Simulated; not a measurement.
BHCl₃: several calculations on one system

### Relaxation

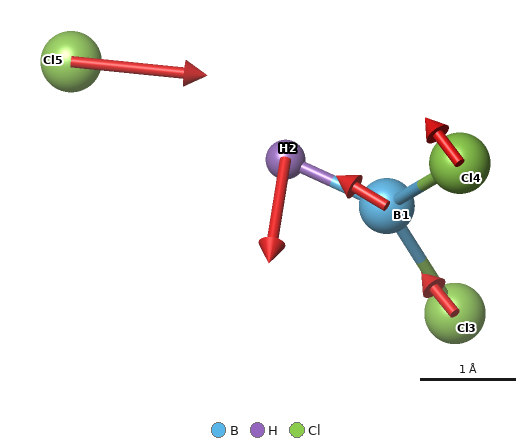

This is a relaxation of BHCl$_{3}$ (multiplicity 2). The starting structure is drawn; red arrows show the displacements, at their true length. The two geometries are superimposed by the best rigid fit.

A ball-and-stick model, seen from a free direction.

The run was meant to prepare an end point of a later path (reaction) calculation, from a guessed geometry; whether the relaxed structure still is that end point isn't judged here.

The calculation used an electronic-structure code, UKS revPBE/def2-SVP. Set-up: collinear spin; force threshold 0.03 eV/Å; at most 50 steps.

What did the optimiser do to the structure, and how much energy did it gain?

Over 19 accepted moves (20 points after the start) the energy falls by 89.1 kJ/mol. The largest force component goes from 0.56 to 0.021 eV/Å. The line search rejected the trial step at point 8 of the run, counted from 0. Cl5 moves most after the best rigid fit: 1.45 Å. Largest moves by element: Cl 1.45 Å, H 1.29 Å, B 0.66 Å. Near-neighbour distances that change, for instance: B1–Cl5 3.768 → 1.821 Å, Cl4–Cl5 4.875 → 3.110 Å, Cl3–Cl5 4.836 → 3.110 Å, B1–H2 1.204 → 1.303 Å. New bonds form, among them: B1–Cl5 (3.77 → 1.82 Å). Among the angles between lasting bonds that change: H2–B1–Cl3 118.7° → 99.6°, Cl3–B1–Cl4 122.6° → 117.3°. The run took 30 s on 2 threads of Intel(R) Xeon(R) Platinum 8488C (Sapphire Rapids) (shared host), peak memory 0.17 GiB.

Limits of the set-up: the start holds two separate molecules, 2.6 Å apart at their closest, whose relative position is a soft coordinate and is computed without a dispersion correction.

### Relaxation

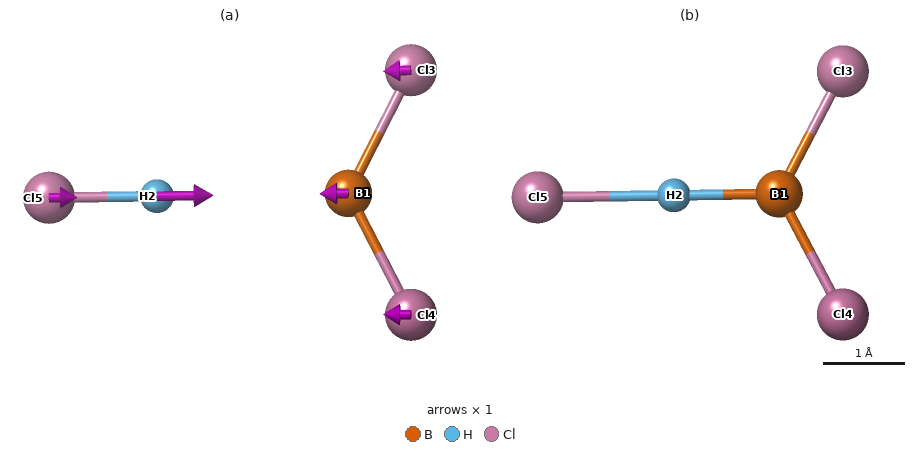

The structure of BHCl₃ (multiplicity 2) before (left) and after (right) a relaxation, at one scale. The purple arrows give the displacements, at their true length.

The picture is a ball-and-stick view, seen at a tilt.

The run was meant to prepare an end point of a later path (reaction) calculation, from a guessed geometry; whether the relaxed structure still is that end point isn't judged here.

Level of theory: UKS revPBE/def2-SVP. (collinear spin; force threshold 0.03 eV/Å; at most 50 steps)

### Describe what moved and what it gained.

The largest move after the best rigid fit is that of H2, 0.71 Å. By element the largest moves are H 0.71 Å, B 0.36 Å, Cl 0.36 Å. Near-neighbour distances that change, for instance: B1–H2 2.385 → 1.311 Å, H2–Cl5 1.345 → 1.696 Å. New bonds form, among them: B1–H2 (2.38 → 1.31 Å). The energy falls by 22.6 kJ/mol in 7 accepted moves (9 points after the start). Largest force component: 0.76 eV/Å at the start, 0.0056 eV/Å at the end. The line search rejected the trial steps at points 5, 7 of the run, counted from 0.

Limits of the set-up: the start holds two separate molecules, 2.4 Å apart at their closest, whose relative position is a soft coordinate and is computed without a dispersion correction.

### Path

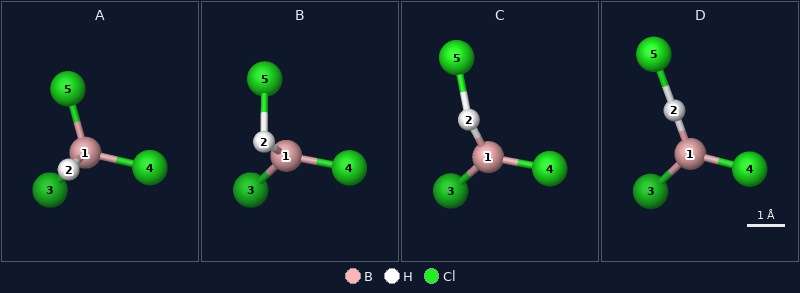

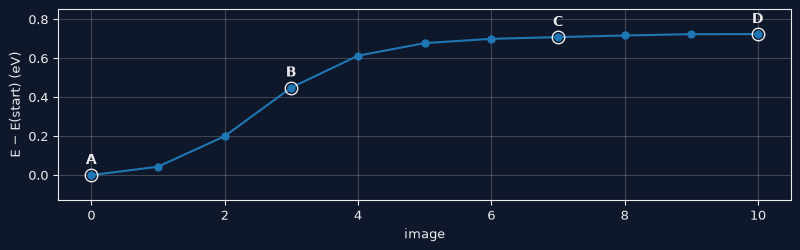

NEB run on BHCl$_{3}$ (multiplicity 2). Images are numbered from 0 (start) to 10 (end). Frames A to D are images 0, 3, 7, 10. The picture is a ball-and-stick view, seen at a tilt.

Computed with UKS revPBE/def2-SVP.

Input file:
```yaml
crystal:
  periodic: [false, false, false]
  atoms:
    - { symbol: B, position_ang: [0.00174, -0.077153, 0.521127] }
    - { symbol: H, position_ang: [-0.026393, 1.196028, 0.799102] }
    - { symbol: Cl, position_ang: [1.563722, -0.149198, -0.411841] }
    - { symbol: Cl, position_ang: [-1.545478, -0.213783, -0.429167] }
    - { symbol: Cl, position_ang: [0.006407, -0.755893, 2.210779] }
magnetization:
  spin_polarized: true
  initial_magnetization: 1
basis:
  gaussian: { orbitals: def2-SVP }
hamiltonian:
  xc: revpbe
neb:
  order_check: false
  images: 9
  f_tol: 0.03
  max_iterations: 60
  final_atoms:
    - { symbol: B, position_ang: [0.00235598, 0.03301449, -0.00743909] }
    - { symbol: H, position_ang: [-0.00329813, -0.0462029, 1.30133548] }
    - { symbol: Cl, position_ang: [1.54971986, 0.11301445, -0.79068227] }
    - { symbol: Cl, position_ang: [-1.53816603, 0.04887311, -0.80790475] }
    - { symbol: Cl, position_ang: [-0.01061368, -0.14869815, 2.99469063] }
  initial_path:
    images:
      - { positions_ang: [[0.00174, -0.077153, 0.521127], [-0.026393, 1.196028, 0.799102], [1.563722, -0.149198, -0.411841], [-1.545478, -0.213783, -0.429167], [0.006407, -0.755893, 2.210779]] }
      - { positions_ang: [[0.00190338, -0.05747247, 0.41698678], [-0.02197198, 0.94969716, 0.92713879], [1.5744586, -0.10107164, -0.51344373], [-1.55707242, -0.16612036, -0.53089783], [0.00268041, -0.62503168, 2.39021599]] }
      - { positions_ang: [[0.00206675, -0.03779194, 0.31284656], [-0.01755096, 0.70336632, 1.05517558], [1.58519521, -0.05294528, -0.61504647], [-1.56866684, -0.11845773, -0.63262865], [-0.00104617, -0.49417037, 2.56965298]] }
      - { positions_ang: [[0.00223013, -0.01811141, 0.20870634], [-0.01312993, 0.45703547, 1.18321237], [1.59593181, -0.00481893, -0.7166492], [-1.58026125, -0.07079509, -0.73435948], [-0.00477276, -0.36330905, 2.74908997]] }
      - { positions_ang: [[0.00239351, 0.00156912, 0.10456611], [-0.00870891, 0.21070463, 1.31124917], [1.60666842, 0.04330743, -0.81825193], [-1.59185567, -0.02313245, -0.8360903], [-0.00849934, -0.23244773, 2.92852696]] }
      - { positions_ang: [[0.00255688, 0.02124966, 0.00042589], [-0.00428789, -0.03562621, 1.43928596], [1.61740502, 0.09143379, -0.91985467], [-1.60345009, 0.02453018, -0.93782113], [-0.01222593, -0.10158642, 3.10796395]] }
      - { positions_ang: [[0.0025167, 0.02360262, -0.0011471], [-0.00408994, -0.03774155, 1.41169586], [1.60386799, 0.09574992, -0.89402019], [-1.59039328, 0.02939877, -0.91183785], [-0.01190348, -0.11100876, 3.08530928]] }
      - { positions_ang: [[0.00247652, 0.02595559, -0.0027201], [-0.00389198, -0.03985689, 1.38410577], [1.59033096, 0.10006605, -0.86818571], [-1.57733647, 0.03426736, -0.88585458], [-0.01158103, -0.12043111, 3.06265462]] }
      - { positions_ang: [[0.00243634, 0.02830856, -0.0042931], [-0.00369403, -0.04197223, 1.35651567], [1.57679392, 0.10438219, -0.84235123], [-1.56427965, 0.03913594, -0.8598713], [-0.01125858, -0.12985346, 3.03999996]] }
      - { positions_ang: [[0.00239616, 0.03066152, -0.00586609], [-0.00349608, -0.04408756, 1.32892557], [1.56325689, 0.10869832, -0.81651675], [-1.55122284, 0.04400453, -0.83388803], [-0.01093613, -0.1392758, 3.01734529]] }
      - { positions_ang: [[0.00235598, 0.03301449, -0.00743909], [-0.00329813, -0.0462029, 1.30133548], [1.54971986, 0.11301445, -0.79068227], [-1.53816603, 0.04887311, -0.80790475], [-0.01061368, -0.14869815, 2.99469063]] }
```

Launched with:
```bash
dft run input.yaml --threads 2 --pin off --max-ram 3072MiB --backend cpu --events-out ev --progress --plain --runs-dir out
```

> What happens along the path, and what is the barrier?

Breaking: B1–Cl5 (1.82 → 3.01 Å). No barrier shows: the energy is highest at the end, and the end lies 0.72 eV above the start. The band converged in 17 iterations. The largest component of the band force went from 6.6 to 0.022 eV/Å.

The run took 3 min on 2 threads of Intel(R) Xeon(R) Platinum 8488C (Sapphire Rapids) (shared host), peak memory 0.17 GiB.
